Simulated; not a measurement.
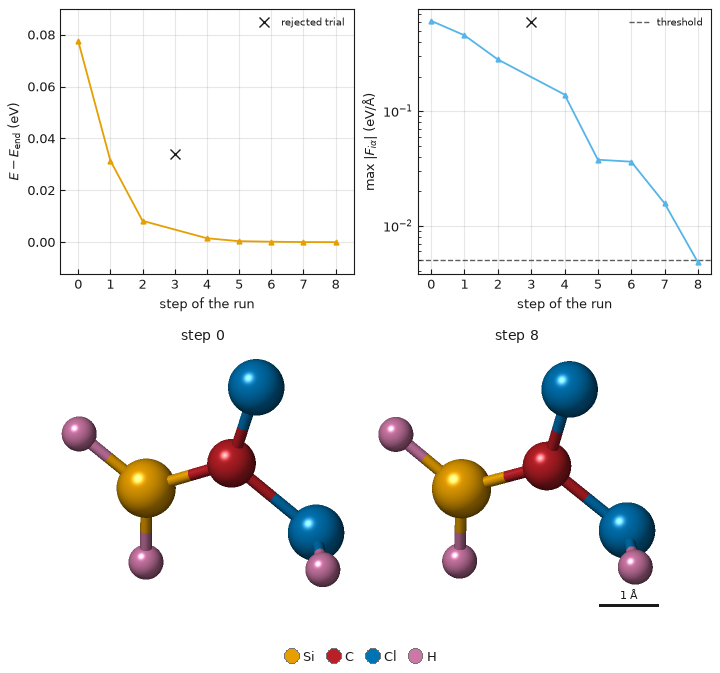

First and last geometry of a relaxation of CH$_{3}$Cl$_{2}$Si (charge +1), with the history of the run. Style: ball-and-stick. Shown at a tilt.



Method: RKS PBE0-D4/def2-TZVP.

Input
```yaml
crystal:
  periodic: [false, false, false]
  atoms:
    - {symbol: Si, position_ang: [-0.236139, 0.531371, -0.616251]}
    - {symbol: C, position_ang: [0.398566, -0.894000, 0.187867]}
    - {symbol: Cl, position_ang: [-0.840405, -2.345865, 0.244525]}
    - {symbol: Cl, position_ang: [1.907232, -1.284818, 0.812681]}
    - {symbol: H, position_ang: [-1.661056, 0.511131, -1.037747]}
    - {symbol: H, position_ang: [-1.157003, -2.393892, 1.535257]}
    - {symbol: H, position_ang: [0.696480, 1.674498, -0.791690]}
basis:
  gaussian: {orbitals: def2-TZVP}
total_charge: 1
hamiltonian: {xc: pbe0, dispersion: d4}
relax: {f_tol: 0.005, max_steps: 200}
```

Run as
```bash
dft run in.yaml --threads 2 --pin off --events-out ev --progress --plain --max-ram 4352MiB
```

> What do the curves and the structures tell?

It converged. The energy falls by 0.078 eV in 7 accepted moves (8 points after the start). Largest force component: 0.61 eV/Å at the start, 0.0048 eV/Å at the end. The line search rejected the trial step at point 3 of the run, counted from 0. The largest move after the best rigid fit is that of Cl3, 0.066 Å. Largest moves by element: Cl 0.066 Å, C 0.056 Å, H 0.052 Å, Si 0.031 Å. Among the contacts that change: C2–Cl3 1.909 → 1.793 Å, Si1–C2 1.755 → 1.730 Å, Cl3–H6 1.330 → 1.311 Å, Si1–H5 1.486 → 1.470 Å. Bond angles that change, for instance: Si1–C2–Cl4 133.2° → 130.5°, Si1–C2–Cl3 113.4° → 115.4°.

A run of the PBE0-D4/def2-TZVP calculation behind this (7 atoms in its input) took 33 s on 2 threads of Arm Neoverse V2. The host was shared, and the program was a development build.
